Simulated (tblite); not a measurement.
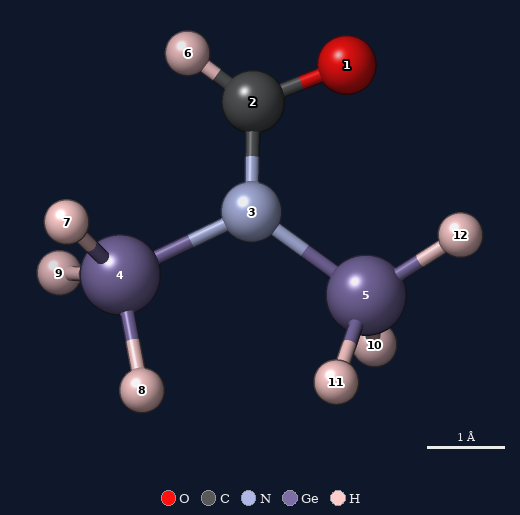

Figure 1. The structure as given in the input (ball-and-stick view, seen on its broad side; atoms are numbered from 1 in the order of the input). Sticks mark near contacts. Bond lengths as drawn: C–H 1.06 Å, C–N 1.46 Å, C–O 1.31 Å, Ge–H 1.49 to 1.59 Å and Ge–N 1.85 to 1.90 Å.

## CH7Ge2NO: geometry relaxation

The run: geometry relaxation of CH7Ge2NO, SMILES O=C[N]([GeH3])[GeH3]. Method and program: GFN2-xTB geometry optimisation, gas phase (tblite 0.8.0).

## Input
```
{"job": {"xc": "GFN2-xTB", "basis": "xTB", "kind": "relax"}, "charge": 0, "multiplicity": 1}
O      1.512100     2.116100    -0.363400
C      0.250900     1.747300    -0.318300
N      0.089000     0.325100    -0.051400
Ge    -1.693900    -0.338300     0.037500
Ge     1.475700    -0.884700     0.125800
H     -0.542300     2.451700    -0.386600
H     -2.389300     0.439100     1.202400
H     -1.566500    -1.854100     0.487600
H     -2.418100    -0.273400    -1.261600
H      1.598300    -1.570600    -1.256900
H      0.939700    -1.957800     1.094600
H      2.749100    -0.203200     0.586100
```

The first line tells a small driver script what to run in tblite; the rest is the geometry in Å.

Run on 1 CPU thread, shared host.

Command:
```bash
OMP_NUM_THREADS=1 python <driver script> task.json out
```

## The program's output
```
step      E/eV     max force
  0    -449.54235    7.724
  1    -450.10702    5.340
  2    -450.28149    1.496
  3    -450.34381    0.927
  4    -450.41683    0.831
  5    -450.43769    0.653
  6    -450.47335    0.376
  7    -450.48003    0.326
  8    -450.50139    0.271
  9    -450.50748    0.236
 10    -450.51781    0.242
 11    -450.52342    0.199
 12    -450.52753    0.137
 13    -450.52960    0.139
 14    -450.53198    0.142
 15    -450.53647    0.244
 16    -450.54447    0.302
 17    -450.55458    0.271
 18    -450.56200    0.180
 19    -450.56608    0.182
 20    -450.56983    0.172
 21    -450.57562    0.229
 22    -450.58251    0.269
 23    -450.58847    0.216
 24    -450.59260    0.162
 25    -450.59550    0.143
 26    -450.59837    0.163
 27    -450.60095    0.132
 28    -450.60274    0.130
 29    -450.60440    0.116
 30    -450.60705    0.254
 31    -450.61141    0.328
 32    -450.61834    0.309
 33    -450.62459    0.220
 34    -450.62946    0.192
 35    -450.63411    0.243
 36    -450.63908    0.304
 37    -450.64430    0.254
 38    -450.64913    0.158
 39    -450.65343    0.158
 40    -450.65726    0.238
 41    -450.66002    0.149
 42    -450.66290    0.128
 43    -450.66644    0.122
 44    -450.66822    0.128
 45    -450.67006    0.100
 46    -450.67134    0.111
 47    -450.67288    0.138
 48    -450.67483    0.149
 49    -450.67709    0.122
 50    -450.67866    0.090
 51    -450.67934    0.056
 52    -450.67969    0.058
 53    -450.68012    0.075
 54    -450.68067    0.075
 55    -450.68132    0.078
 56    -450.68190    0.070
 57    -450.68230    0.053
 58    -450.68256    0.057
 59    -450.68280    0.047
 60    -450.68306    0.048
 61    -450.68337    0.051
 62    -450.68367    0.045
 63    -450.68390    0.034
 64    -450.68401    0.021
 65    -450.68404    0.015
 66    -450.68406    0.014
 67    -450.68409    0.017
 68    -450.68413    0.027
 69    -450.68419    0.027
 70    -450.68424    0.016
 71    -450.68426    0.009
 72    -450.68427    0.009
 73    -450.68428    0.010
 74    -450.68429    0.009
 75    -450.68431    0.010
 76    -450.68432    0.011
 77    -450.68433    0.008
 78    -450.68433    0.006
 79    -450.68434    0.005
 80    -450.68434    0.005
 81    -450.68434    0.006
 82    -450.68435    0.010
 83    -450.68436    0.014
 84    -450.68439    0.019
 85    -450.68442    0.019
 86    -450.68444    0.016
 87    -450.68446    0.013
 88    -450.68448    0.010
 89    -450.68451    0.016
 90    -450.68455    0.024
 91    -450.68461    0.026
 92    -450.68467    0.026
 93    -450.68474    0.027
 94    -450.68481    0.027
 95    -450.68491    0.034
 96    -450.68506    0.043
 97    -450.68535    0.050
 98    -450.68584    0.081
 99    -450.68641    0.088
100    -450.68503    0.171
101    -450.68778    0.062
102    -450.68851    0.057
103    -450.68583    0.285
104    -450.69021    0.082
105    -450.69105    0.092
106    -450.68808    0.303
107    -450.69323    0.089
108    -450.69447    0.081
109    -450.69441    0.279
110    -450.69911    0.079
111    -450.70090    0.081
112    -450.70491    0.154
113    -450.70625    0.107
114    -450.70749    0.079
115    -450.70884    0.082
116    -450.70973    0.090
117    -450.71060    0.094
118    -450.71169    0.089
119    -450.71249    0.096
120    -450.71312    0.080
121    -450.71374    0.069
122    -450.71432    0.048
123    -450.71469    0.054
124    -450.71501    0.051
125    -450.71535    0.052
126    -450.71601    0.062
127    -450.71650    0.048
128    -450.71701    0.043
129    -450.71737    0.047
130    -450.71771    0.051
131    -450.71801    0.045
132    -450.71822    0.033
133    -450.71838    0.043
134    -450.71850    0.038
135    -450.71867    0.037
136    -450.71880    0.033
137    -450.71893    0.026
138    -450.71901    0.017
139    -450.71906    0.018
140    -450.71911    0.016
141    -450.71914    0.016
142    -450.71918    0.018
143    -450.71921    0.014
144    -450.71924    0.011
145    -450.71925    0.006
146    -450.71926    0.004
147    -450.71926    0.004
```

## Trajectory as extended XYZ (Å, eV, eV/Å), 9 of the 12 frames kept, from step=0 to step=147
```
12
Properties=species:S:1:pos:R:3:forces:R:3 step=0 energy=-449.54235
O     1.5121    2.1161   -0.3634   -5.5710  -1.1590  -0.0350
C     0.2509    1.7473   -0.3183    7.0710  -2.9660   0.9320
N     0.0890    0.3251   -0.0514   -1.7360   3.2890  -0.7200
Ge   -1.6939   -0.3383    0.0375    0.5560  -0.4810   1.2000
Ge    1.4757   -0.8847    0.1258    0.4430  -0.0760  -0.2880
H    -0.5423    2.4517   -0.3866   -0.6610  -0.0130  -0.0660
H    -2.3893    0.4391    1.2024    0.2120  -0.2750  -0.6580
H    -1.5665   -1.8541    0.4876   -0.0710   0.9320  -0.3160
H    -2.4181   -0.2734   -1.2616   -0.0570   0.1610  -0.1680
H     1.5983   -1.5706   -1.2569    0.0430   0.3120   0.4650
H     0.9397   -1.9578    1.0946    0.1740   0.4740  -0.2350
H     2.7491   -0.2032    0.5861   -0.4020  -0.1970  -0.1110
12
Properties=species:S:1:pos:R:3:forces:R:3 step=13 energy=-450.52960
O     1.4643    1.9630   -0.3949   -0.0210  -0.0770  -0.0550
C     0.3260    1.5741   -0.2687   -0.0050   0.0170  -0.0550
N     0.0099    0.2955   -0.0358    0.0390   0.0040   0.0330
Ge   -1.7191   -0.3159    0.0893    0.0500  -0.0010  -0.0070
Ge    1.4938   -0.8462    0.0870   -0.0170   0.0210   0.0430
H    -0.5448    2.2537   -0.3411   -0.0060   0.0470   0.0330
H    -2.4321    0.4751    1.1423   -0.0150   0.0090  -0.0270
H    -1.5207   -1.7435    0.4669   -0.1290  -0.0360   0.0260
H    -2.3900   -0.1846   -1.2443   -0.0040   0.0290   0.0230
H     1.6381   -1.4738   -1.2690    0.0660   0.0620   0.0620
H     0.9701   -1.8479    1.0801    0.1060  -0.0680  -0.0590
H     2.7094   -0.1521    0.5842   -0.0630  -0.0060  -0.0150
12
Properties=species:S:1:pos:R:3:forces:R:3 step=40 energy=-450.65726
O     1.4500    1.7011   -0.7013   -0.0330  -0.0540   0.0740
C     0.3030    1.4264   -0.4056    0.0700   0.0720  -0.0010
N    -0.0199    0.2256    0.0732    0.0190  -0.0660  -0.0880
Ge   -1.7753   -0.2969    0.2158   -0.0060   0.0170  -0.0530
Ge    1.5602   -0.7932    0.1016   -0.1470   0.0640   0.1220
H    -0.5216    2.1518   -0.5097   -0.0160   0.0170  -0.0160
H    -2.4132    0.6277    1.2050   -0.0720  -0.0240   0.0090
H    -1.7682   -1.7247    0.6635    0.0180   0.1160  -0.0140
H    -2.3822   -0.1349   -1.1510   -0.0400  -0.0380   0.1120
H     2.0107   -0.9272   -1.2952    0.1250  -0.0610  -0.1930
H     1.0365   -2.0823    0.6595    0.0130  -0.1230  -0.0020
H     2.5247   -0.1762    1.0399    0.0680   0.0820   0.0500
12
Properties=species:S:1:pos:R:3:forces:R:3 step=53 energy=-450.68012
O     1.4853    1.7031   -0.6396    0.0120   0.0010   0.0130
C     0.3184    1.4309   -0.4364   -0.0180  -0.0200  -0.0170
N    -0.0382    0.2170   -0.0162    0.0010   0.0040   0.0150
Ge   -1.7893   -0.2806    0.2365   -0.0050  -0.0010  -0.0080
Ge    1.5526   -0.7916    0.0929    0.0280   0.0260  -0.0650
H    -0.4937    2.1605   -0.5955   -0.0020  -0.0010   0.0330
H    -2.4338    0.6345    1.2352    0.0560   0.0020  -0.0210
H    -1.7310   -1.6862    0.7265   -0.0030   0.0000   0.0060
H    -2.4858   -0.1799   -1.0847   -0.0340  -0.0040  -0.0090
H     2.1315   -0.8785   -1.2759    0.0100  -0.0020   0.0060
H     1.0371   -2.1339    0.5345   -0.0250  -0.0260   0.0310
H     2.4517   -0.1979    1.1187   -0.0210   0.0200   0.0150
12
Properties=species:S:1:pos:R:3:forces:R:3 step=80 energy=-450.68434
O     1.4814    1.7051   -0.6282    0.0000   0.0000   0.0030
C     0.3144    1.4234   -0.4375    0.0000   0.0000   0.0000
N    -0.0404    0.1961   -0.0584    0.0010   0.0010   0.0020
Ge   -1.7905   -0.2834    0.2278   -0.0020  -0.0010   0.0000
Ge    1.5582   -0.7952    0.0779   -0.0010   0.0030  -0.0040
H    -0.4993    2.1575   -0.5649    0.0020   0.0010   0.0000
H    -2.3773    0.6693    1.2233    0.0000   0.0030  -0.0030
H    -1.7410   -1.6784    0.7482   -0.0020   0.0010   0.0000
H    -2.5281   -0.1983   -1.0738    0.0010  -0.0050   0.0010
H     2.1862   -0.8746   -1.2690   -0.0010   0.0030   0.0020
H     1.0394   -2.1421    0.5109    0.0000  -0.0030   0.0010
H     2.4019   -0.1821    1.1396    0.0020  -0.0010  -0.0030
12
Properties=species:S:1:pos:R:3:forces:R:3 step=93 energy=-450.68474
O     1.4796    1.7094   -0.6010    0.0030   0.0110  -0.0110
C     0.3127    1.4215   -0.4202   -0.0070  -0.0030   0.0060
N    -0.0400    0.1901   -0.0535    0.0010  -0.0070   0.0000
Ge   -1.7939   -0.2807    0.2260   -0.0040  -0.0090   0.0130
Ge    1.5630   -0.7974    0.0673   -0.0060  -0.0040  -0.0120
H    -0.5052    2.1509   -0.5466    0.0120   0.0240   0.0020
H    -2.3860    0.7153    1.1765    0.0020  -0.0150  -0.0150
H    -1.7546   -1.6559    0.7983    0.0020   0.0070   0.0070
H    -2.5208   -0.2494   -1.0846    0.0090   0.0010   0.0010
H     2.1856   -0.8543   -1.2834   -0.0050  -0.0030   0.0030
H     1.0502   -2.1506    0.4851   -0.0050  -0.0130  -0.0010
H     2.4142   -0.2016    1.1321   -0.0030   0.0110   0.0080
12
Properties=species:S:1:pos:R:3:forces:R:3 step=106 energy=-450.68808
O     1.5066    1.7349   -0.4221    0.0180   0.0400  -0.0700
C     0.3356    1.4573   -0.2552   -0.0400  -0.0350   0.0840
N    -0.0382    0.2022    0.0025   -0.0200  -0.0580  -0.0350
Ge   -1.7916   -0.2988    0.2127   -0.1640   0.0070   0.0750
Ge    1.5516   -0.8227   -0.0302   -0.0910   0.0510  -0.1020
H    -0.4645    2.2178   -0.2958    0.0340  -0.0520   0.0260
H    -2.5098    0.9467    0.6871    0.0790  -0.2030  -0.0900
H    -1.8337   -1.4014    1.2489    0.0380   0.2030  -0.2220
H    -2.3389   -0.7638   -1.1224    0.0800   0.0270   0.2210
H     2.0752   -0.7548   -1.4211    0.0670   0.0250   0.0010
H     1.0766   -2.2253    0.2539   -0.0570   0.0520   0.0650
H     2.4360   -0.2949    1.0375    0.0570  -0.0560   0.0470
12
Properties=species:S:1:pos:R:3:forces:R:3 step=133 energy=-450.71838
O     1.5273    1.7648   -0.3234    0.0140   0.0090  -0.0020
C     0.3532    1.4978   -0.1577    0.0120  -0.0020  -0.0130
N    -0.0426    0.2330   -0.0193    0.0020  -0.0070   0.0020
Ge   -1.7754   -0.3053    0.2259   -0.0390  -0.0140   0.0110
Ge    1.5159   -0.8227   -0.1321   -0.0330  -0.0040  -0.0050
H    -0.4299    2.2722   -0.1154   -0.0120  -0.0010   0.0080
H    -2.5927    0.9448    0.3188    0.0190  -0.0130   0.0030
H    -1.8353   -1.1157    1.4843    0.0110   0.0300  -0.0240
H    -2.1785   -1.1434   -0.9479    0.0130   0.0050   0.0050
H     2.1124   -0.6613   -1.4855   -0.0160   0.0030  -0.0060
H     0.9387   -2.2031    0.0500    0.0180  -0.0120  -0.0090
H     2.4118   -0.4639    0.9980    0.0130   0.0050   0.0290
12
Properties=species:S:1:pos:R:3:forces:R:3 step=147 energy=-450.71926
O     1.5292    1.7672   -0.2996   -0.0010  -0.0010   0.0010
C     0.3551    1.4970   -0.1404   -0.0010   0.0000  -0.0010
N    -0.0427    0.2307   -0.0170   -0.0020   0.0000   0.0020
Ge   -1.7770   -0.3045    0.2268    0.0000   0.0020  -0.0030
Ge    1.5125   -0.8254   -0.1447    0.0010   0.0000   0.0000
H    -0.4302    2.2694   -0.0909    0.0000   0.0010   0.0010
H    -2.5966    0.9454    0.2528    0.0010   0.0000  -0.0010
H    -1.8522   -1.0521    1.5203    0.0010  -0.0010   0.0010
H    -2.1480   -1.1965   -0.9154   -0.0010   0.0000   0.0010
H     2.1027   -0.6327   -1.4967    0.0000  -0.0010  -0.0010
H     0.9455   -2.2140    0.0055    0.0010   0.0000   0.0000
H     2.4067   -0.4873    0.9954    0.0000   0.0000   0.0010
```

## Results in brief

- outcome: converged
- total energy: −450.7193 eV
- wall time: 1.1 s
- peak memory: 0.18 GiB

Hardware: one thread of Arm Neoverse N1. The machine was shared with other jobs.
